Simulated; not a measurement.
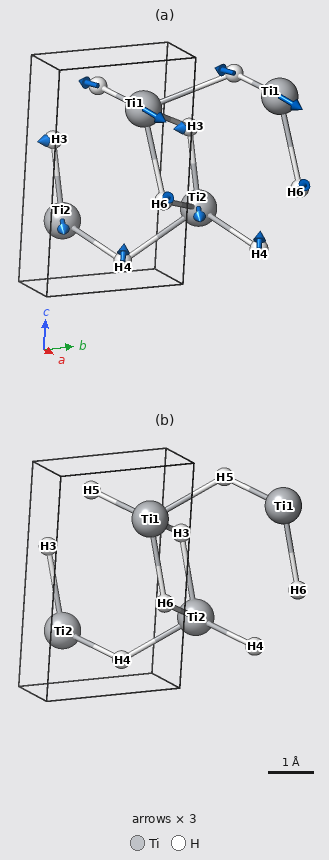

The structure of a crystal of TiH2 (a generated structure, set up in P1) (coarse preliminary run) before (top) and after (bottom) a relaxation, at one scale. The blue arrows give the displacements (the part carried along by the change of the cell is left out), magnified 3 times.

Style: ball-and-stick. Shown: the cell of the calculation, repeated 1 × 2 × 1 with one cell outlined, slightly off an axis.

Computed with DFT PBE, scalar-relativistic, plane waves, PAW.

The input:
```yaml
crystal:
  lattice:
    - [3.0598920247, 0.0325134953, 0.0166541761]
    - [1.5261965718, -1.5582366506, 2.3320161158]
    - [1.4686684624, -4.6867279075, -2.3017164635]
  atoms:
    - { symbol: Ti, position: [0.7241012156, 0.6950659806, 0.7718072285] }
    - { symbol: Ti, position: [0.1810570488, 0.2582620109, 0.2660715254] }
    - { symbol: H, position: [0.0798440852, 0.1775597046, 0.6211942392] }
    - { symbol: H, position: [0.6648098686, 0.6183770713, 0.1001095144] }
    - { symbol: H, position: [0.4127446282, 0.4145935137, 0.8683678141] }
    - { symbol: H, position: [0.9374431537, 0.836141719, 0.3724496783] }
basis:
  ecutwfc: 420
kpoints:
  mp_grid: { grid: [8, 8, 8] }
hamiltonian:
  xc: pbe
scf:
  occupations: { method: gaussian, width: 0.2 }
  lower_state_search: "off"
output:
  forces: true
  stress: true
  eigenvalues: true
relax:
  adjacent_minimum: "off"
  f_tol: 0.025
  max_steps: 60
  cell: { stress_tol: 0.25 }
```

Command:
```bash
dft run input.yaml --threads 1 --pin off --max-ram 2560MiB --backend cpu --events-out ev --progress --plain --runs-dir out
```

Summarise the run.

Answer. The run was cut off at its time limit before the relaxation converged, so the last structure is only a point on the way. Over 3 geometry steps the energy falls by 1.332 eV per cell of the calculation. The largest force component goes from 4 to 0.00089 eV/Å. The pressure goes from 5.34 to −0.01 GPa. Ti1 moves most relative to the cell: 0.22 Å along [1 3 −1]. Largest moves by element: Ti 0.22 Å, H 0.20 Å. Cell: a 3.060 → 3.070 Å (+0.3 %), b 3.193 → 3.137 Å (−1.8 %), c 5.424 → 5.396 Å (−0.5 %), α 76.0° → 75.1°, β 75.0° → 74.4°, γ 61.5° → 61.0°. Volume −2.9 %. Near-neighbour distances that change, for instance: Ti1–H5 1.521 → 1.914 Å, Ti2–H6 2.202 → 1.910 Å, Ti1–H3 2.181 → 1.914 Å, Ti1–H5 (another image) 2.167 → 1.919 Å. Among the angles between lasting bonds that change: Ti2–H6–Ti2 127.5° → 109.8°, Ti1–H3–Ti1 92.2° → 106.8°, Ti1–H5–Ti2 95.9° → 109.6°. Within 0.06 Å the space group is P1 at the start and Fmmm at the end; at a tighter tolerance small leftover displacements or strains of the cell lower it. The run took 95 s on 1 thread of Arm Neoverse V2, with other jobs on the host, peak memory 0.52 GiB.
